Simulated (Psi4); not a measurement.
# Si2H4ClF (SMILES F[SiH]([SiH3])Cl): B2PLYP/def2-SVP (density fitting for correlation)

What is the vertical singlet–triplet gap of Si2H4ClF at B2PLYP/def2-SVP (density fitting for correlation)? 

Program for the calculation: Psi4 1.11.

1 further run of the same task is left out (set aside as unsound or not needed).

**1. The system as given**

Si2H4ClF: 8 atoms, total charge 0, spin state singlet. SMILES: `F[SiH]([SiH3])Cl`. Geometry: relaxed at PBE0-D4/def2-TZVP.

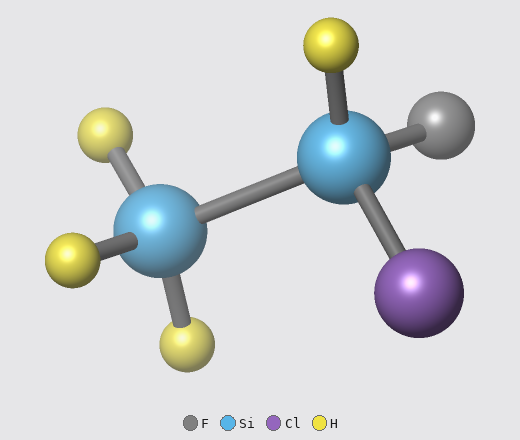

Viewed from a chosen angle; fluorine grey, silicon blue, chlorine purple, hydrogen yellow.

**2. A single-point energy at B2PLYP/def2-SVP (density fitting for correlation)**

The input, input.json:

```json
{
 "schema_name": "qcschema_input",
 "schema_version": 1,
 "molecule": {
  "schema_name": "qcschema_molecule",
  "schema_version": 2,
  "symbols": ["F", "Si", "Si", "Cl", "H", "H", "H", "H"],
  "geometry": [-2.51144602, 3.3954599, 0.30462385, -0.72357613, 1.53596939, -1.26177013, 1.01856238, -1.49855282, 1.4386485, -2.89902885, -0.24585337, -3.92288246, 1.12741061, 3.12825263, -2.63106568, 2.56190171, -0.24774309, 3.42475066, 2.65223062, -3.20081811, -0.08390384, -1.05182156, -2.97461789, 2.62596342],
  "molecular_charge": 0,
  "molecular_multiplicity": 1,
  "fix_symmetry": "c1",
  "fix_com": true,
  "fix_orientation": true
 },
 "driver": "energy",
 "model": {
  "method": "b2plyp",
  "basis": "def2-SVP"
 },
 "keywords": {
  "reference": "rks",
  "puream": true,
  "e_convergence": 1e-09,
  "d_convergence": 1e-08,
  "scf_type": "pk",
  "dft_radial_points": 99,
  "dft_spherical_points": 590,
  "num_frozen_docc": 16
 }
}
```

Run with:

```console
$ psi4 --qcschema input.json -n 1 --memory 1600MB
```

stdout:

```text
[...]
  Running in c1 symmetry.
[...]
  Nuclear repulsion =  276.204993575526203
[...]
  Multiplicity = 1
[...]
  Nalpha       = 29
  Nbeta        = 29
[...]
    Number of basis functions: 88
[...]
   @RKS iter   1: -1140.42129130597664   -4.78171e-01   3.95128e-03 ADIIS/DIIS
[...]
   @RKS iter  10: -1140.47069597720019   -4.77485e-12   5.25843e-09 DIIS
[...]
    Orbital Energies [Eh]
    ---------------------
    Doubly Occupied:
       1A   -102.881002     2A    -67.300356     3A    -67.228752
       4A    -25.357294     5A     -9.916162     6A     -7.560832
       7A     -7.556417     8A     -7.556142     9A     -5.707871
      10A     -5.646350    11A     -3.967047    12A     -3.965247
      13A     -3.962908    14A     -3.903242    15A     -3.902978
      16A     -3.902930    17A     -1.340732    18A     -0.948020
      19A     -0.666838    20A     -0.618249    21A     -0.552026
      22A     -0.546948    23A     -0.526240    24A     -0.446787
      25A     -0.426285    26A     -0.421148    27A     -0.410378
      28A     -0.394253    29A     -0.346076
[...]
  @RKS Final Energy: -1140.47069597720019
   => Energetics <=
    Nuclear Repulsion Energy =            276.2049935755262027
    One-Electron Energy =               -2129.4343254972754949
    Two-Electron Energy =                 751.9442599785263610
    DFT Exchange-Correlation Energy =     -39.1856240339772128
    Empirical Dispersion Energy =           0.0000000000000000
    VV10 Nonlocal Energy =                  0.0000000000000000
    Total Energy =                      -1140.4706959772001937
[...]
 Multipole Moments:
 ------------------------------------------------------------------------------------
     Multipole            Electronic (a.u.)      Nuclear  (a.u.)        Total (a.u.)
 ------------------------------------------------------------------------------------
 L = 1.  Multiply by 2.5417464519 to convert [e a0] to [Debye]
 Dipole X            :         63.0841635          -62.4669758            0.6171878
 Dipole Y            :        -23.8163154           23.6085373           -0.2077781
 Dipole Z            :         58.2971092          -58.1353454            0.1617638
 Magnitude           :                                                    0.6710141
[...]
```

The result, in JSON:

```text
{
 "driver": "energy",
 "model": {
  "method": "b2plyp",
  "basis": "def2-SVP"
 },
 "success": true,
 "return_result": -1140.6391879538253,
 "properties": {
  "calcinfo_nbasis": 88,
  "calcinfo_nmo": 88,
  "calcinfo_nalpha": 29,
  "calcinfo_nbeta": 29,
  "calcinfo_natom": 8,
  "nuclear_repulsion_energy": 276.2049935755262,
  "return_energy": -1140.6391879538253,
  "scf_one_electron_energy": -2129.4343254972755,
  "scf_two_electron_energy": 751.9442599785264,
  "scf_xc_energy": -39.18562403397721,
  "scf_dipole_moment": [0.6171877618323336, -0.2077780896549477, 0.16176375060172887],
  "scf_total_energy": -1140.4706959772002,
  "scf_iterations": 10
 }
}
```

Run time: 8.7 s. Hardware: 1 thread of AMD EPYC 9R45 (Zen 5), shared host; peak memory 0.74 GiB.

**3. The triplet at the same level**

The input, clfh4si2.xyz:

```xyz
8
ClFH4Si2
F     -1.329000     1.796800     0.161200
Si    -0.382900     0.812800    -0.667700
Si     0.539000    -0.793000     0.761300
Cl    -1.534100    -0.130100    -2.075900
H      0.596600     1.655400    -1.392300
H      1.355700    -0.131100     1.812300
H      1.403500    -1.693800    -0.044400
H     -0.556600    -1.574100     1.389600
```

The input, run.py:

```python
import numpy as np
from ase.calculators.psi4 import Psi4
from ase.io import read

atoms = read('clfh4si2.xyz')
calc = Psi4(atoms=atoms, method='b2plyp', basis='def2-SVP', memory='1600MB', num_threads=1, charge=0, multiplicity=3, label='clfh4si2', reference='uks')
calc.psi4.set_options({'puream': True, 'e_convergence': 1e-09, 'd_convergence': 1e-08, 'scf_type': 'pk', 'dft_radial_points': 99, 'dft_spherical_points': 590, 'num_frozen_docc': 16, 'maxiter': 100})
atoms.calc = calc

print(f'energy: {atoms.get_potential_energy():.6f} eV')
```

Run with:

```console
$ python run.py
```

clfh4si2.dat:

```text
[...]
  Running in c1 symmetry.
[...]
  Nuclear repulsion =  276.204993495700592
[...]
  Multiplicity = 3
[...]
  Nalpha       = 30
  Nbeta        = 28
[...]
    Number of basis functions: 88
[...]
   @UKS iter   1: -1140.16665536790833   -2.23535e-01   4.11605e-03 DIIS/ADIIS
[...]
   @UKS iter  22: -1140.23762509559606   -1.47793e-11   6.74296e-09 DIIS
[...]
   @S^2 Observed:                2.006345081E+00
[...]
    Orbital Energies [Eh]
    ---------------------
    Alpha Occupied:
       1A   -102.898307     2A    -67.320565     3A    -67.271773
       4A    -25.360089     5A     -9.932483     6A     -7.577901
       7A     -7.573975     8A     -7.571943     9A     -5.724770
      10A     -5.683672    11A     -3.985985    12A     -3.982765
      13A     -3.980511    14A     -3.946496    15A     -3.938927
      16A     -3.937971    17A     -1.345689    18A     -0.963555
      19A     -0.702737    20A     -0.632103    21A     -0.562979
      22A     -0.551170    23A     -0.541633    24A     -0.464153
      25A     -0.445772    26A     -0.440761    27A     -0.436870
      28A     -0.408099    29A     -0.390326    30A     -0.118348
    Alpha Virtual:
[...]
  @UKS Final Energy: -1140.23762509559606
   => Energetics <=
    Nuclear Repulsion Energy =            276.2049934957005917
    One-Electron Energy =               -2128.3583248189097503
    Two-Electron Energy =                 751.0706263500225077
    DFT Exchange-Correlation Energy =     -39.1549201224095142
    Empirical Dispersion Energy =           0.0000000000000000
    VV10 Nonlocal Energy =                  0.0000000000000000
    Total Energy =                      -1140.2376250955960586
[...]
 Multipole Moments:
 ------------------------------------------------------------------------------------
     Multipole            Electronic (a.u.)      Nuclear  (a.u.)        Total (a.u.)
 ------------------------------------------------------------------------------------
 L = 1.  Multiply by 2.5417464519 to convert [e a0] to [Debye]
 Dipole X            :         -5.8961036            6.5030866            0.6069831
 Dipole Y            :          3.3398387           -3.6919599           -0.3521212
 Dipole Z            :         -4.4152517            4.5109509            0.0956992
 Magnitude           :                                                    0.7082204
[...]
```

On the terminal:

```text
energy: -31032.092720 eV
```

Run time: 25 s. Hardware: 1 thread of AMD EPYC 9R45 (Zen 5), shared host; peak memory 0.76 GiB.

**4. What came out**

At B2PLYP/def2-SVP (density fitting for correlation), 16 core orbitals frozen:

```
                                                         quantity           value
                                            singlet: total energy  -1140.63919 Eh
                       singlet: HOMO energy (SCF part's orbitals)        -9.42 eV
                       singlet: LUMO energy (SCF part's orbitals)         1.04 eV
                     singlet: HOMO–LUMO gap (SCF part's orbitals)        10.46 eV
                                            triplet: total energy  -1140.40838 Eh
triplet: HOMO energy (SCF part's orbitals) (highest over α and β)        -3.22 eV
                                                    triplet: ⟨S²⟩           2.006
                 vertical energy of the triplet above the singlet        6.281 eV
```

At this shape the triplet lies 6.28 eV (145 kcal/mol) above the singlet.
